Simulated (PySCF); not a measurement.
# SCl2O2 (sulfuryl chloride): levels of theory compared

Wanted: a comparison of 5 runs (BHLYP/cc-pVDZ, CAM-B3LYP/cc-pVDZ, PBE0/cc-pVDZ, wB97X/cc-pVDZ, CCSD(T)/cc-pVDZ) of SCl2O2 (sulfuryl chloride). The job is set up through a Python script.

The results are computed with PySCF 2.14.0.

11 further runs of the same task are left out: 9 that didn't finish, 2 set aside as unsound or not needed.

## Step 1: The system as given

The species is SCl2O2 (5 atoms), meant as a singlet with charge 0. SMILES: `O=S(=O)(Cl)Cl`. The S2–Cl4 distance was set to 4.428 Å, away from the relaxed value. At this shape a bond of the SMILES string is far longer than usual.

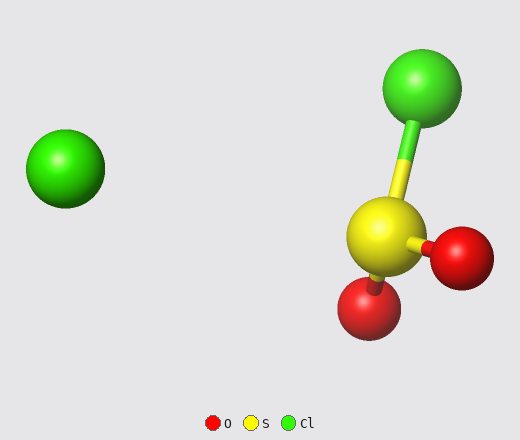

Viewed from a chosen angle; oxygen red, sulfur yellow, chlorine green.

## Step 2: The energy at BHLYP/cc-pVDZ (run 1)

The input, job.py:

```python
from pyscf import gto, dft

mol = gto.M(
    atom=[
    ('O', (1.035423, 2.666746, -1.699849)),
    ('S', (0.100823, 2.493246, -0.651049)),
    ('O', (-1.212377, 3.020146, -0.694249)),
    ('Cl', (-0.209600, -1.845200, 0.179900)),
    ('Cl', (0.963023, 3.130846, 1.052351)),
],
    basis='cc-pvdz',
    verbose=4,
    charge=0,
    max_memory=1860,
)

ks = dft.RKS(mol)
ks.xc = 'bhandhlyp'
ks.grids.level = 5
ks.conv_tol = 1e-10
ks.kernel()
if not ks.converged:
    ks = ks.newton().run(ks.mo_coeff, ks.mo_occ)

e_tot = ks.e_tot
print('E(%s) = %.9f' % ('BHLYP', e_tot))
```

The run is started by

```sh
$ OMP_NUM_THREADS=1 python job.py
```

Log:

```text
PySCF version 2.14.0

[... 60 lines left out ...]
WARN: HOMO -0.186576434374694 == LUMO -0.186423404559216
[... 33 lines left out ...]
SCF not converged.
SCF energy = -1468.71757041415
[... 56 lines left out ...]
converged SCF energy = -1468.71812040943
E(BHLYP) = -1468.718120409
```

Wall time 1.9 min (1 thread of Arm Neoverse V1, shared host); peak memory 0.49 GiB.

## Step 3: A single-point energy at CAM-B3LYP/cc-pVDZ (run 2)

The input, input.py:

```python
from pyscf import gto, dft

mol = gto.M(
    atom='''
O      1.035423     2.666746    -1.699849
S      0.100823     2.493246    -0.651049
O     -1.212377     3.020146    -0.694249
Cl    -0.209600    -1.845200     0.179900
Cl     0.963023     3.130846     1.052351
''',
    verbose=3,
    basis='cc-pvdz',
    max_memory=1860,
    spin=0,
    charge=0,
)

mf = dft.RKS(mol, xc='cam-b3lyp')
mf.conv_tol = 1e-10
mf.grids.level = 5
mf.kernel()
if not mf.converged:
    mf = mf.newton().run(mf.mo_coeff, mf.mo_occ)

etot = mf.e_tot
print(f'total energy: {etot:.8f} hartree')
```

The run is started by

```sh
$ OMP_NUM_THREADS=1 python input.py
```

Log:

```text
SCF not converged.
SCF energy = -1468.79511710752
converged SCF energy = -1468.79512101297
total energy: -1468.79512101 hartree
```

It took 2.4 min on 1 thread of Arm Neoverse V1, shared host; peak memory 0.49 GiB.

Runs 3 to 4 aren't shown in full; the table further down has their settings and results.

## Step 4: The energy at CCSD(T)/cc-pVDZ (run 5)

The input, input.py:

```python
from pyscf import gto, cc

mol = gto.Mole()
mol.atom = [
    ('O', (1.035423, 2.666746, -1.699849)),
    ('S', (0.100823, 2.493246, -0.651049)),
    ('O', (-1.212377, 3.020146, -0.694249)),
    ('Cl', (-0.209600, -1.845200, 0.179900)),
    ('Cl', (0.963023, 3.130846, 1.052351)),
]
mol.max_memory = 1860
mol.spin = 0
mol.verbose = 3
mol.basis = 'cc-pvdz'
mol.build()

mf = mol.RHF()
mf.conv_tol = 1e-10
mf.kernel()
if not mf.converged:
    mf = mf.newton().run(mf.mo_coeff, mf.mo_occ)

mycc = cc.CCSD(mf, frozen=17)
mycc.kernel()
e_t = mycc.ccsd_t()
energy = mycc.e_tot + e_t
print('Final energy', energy)
```

The run is started by

```sh
$ OMP_NUM_THREADS=1 python input.py
```

Log:

```text
converged SCF energy = -1465.94156776541
E(CCSD) = -1466.823181231234  E_corr = -0.8816134658216246
CCSD(T) correction = -0.086241577043747
Final energy -1466.9094228082772
```

Wall time 40 s (1 thread of Arm Neoverse V1, shared host); peak memory 0.32 GiB.

## Step 5: All runs side by side

```
run              level  integration grid  frozen core orbitals   energy (Eh)  dipole moment (D) of the reference  HOMO energy (eV)  LUMO energy (eV)  wall time
  1      BHLYP/cc-pVDZ                 5                     –  -1468.718120                                4.75             -8.59             -6.71    1.9 min
  2  CAM-B3LYP/cc-pVDZ                 5                     –  -1468.795121                                4.95             -8.76             -6.41    2.4 min
  3       PBE0/cc-pVDZ                 5                     –  -1468.240813                                4.56             -8.10             -7.08       43 s
  4      wB97X/cc-pVDZ                 5                     –  -1468.742856                                5.66             -9.38             -5.87    2.1 min
  5    CCSD(T)/cc-pVDZ                 –                    17  -1466.909423                                6.49             -9.03             -5.36       40 s
```

## Step 6: What came out

| quantity | value |
| --- | --- |
| run 5: total energy | -1466.90942 Eh |
| run 5: dipole moment (Hartree–Fock density) | 6.49 D |
| run 5: HOMO energy (Hartree–Fock orbitals) | -9.03 eV |
| run 5: LUMO energy (Hartree–Fock orbitals) | -5.36 eV |
| run 5: HOMO–LUMO gap (Hartree–Fock orbitals) | 3.68 eV |
| run 5: correlation energy (17 core orbitals frozen) | -967.9 mEh |
| run 5: (T) correction | -86.24 mEh |
| run 5: T1 diagnostic | 0.044 |

Over runs 1, 2, 3, 4 the dipole moment (its size) runs from 4.56 D (PBE0/cc-pVDZ) to 5.66 D (wB97X/cc-pVDZ). Over runs 1, 2, 3, 4 the HOMO–LUMO gap runs from 1.02 eV (PBE0/cc-pVDZ) to 3.52 eV (wB97X/cc-pVDZ). Totals of different functionals can't be ranked against each other. In run 5 the T1 diagnostic is large, so a single reference may not serve. In runs 1, 2, 3, 4, 5 a closed-shell determinant meets a far-stretched bond, which it describes badly. All runs together took 7.8 min, the longest 2.4 min.
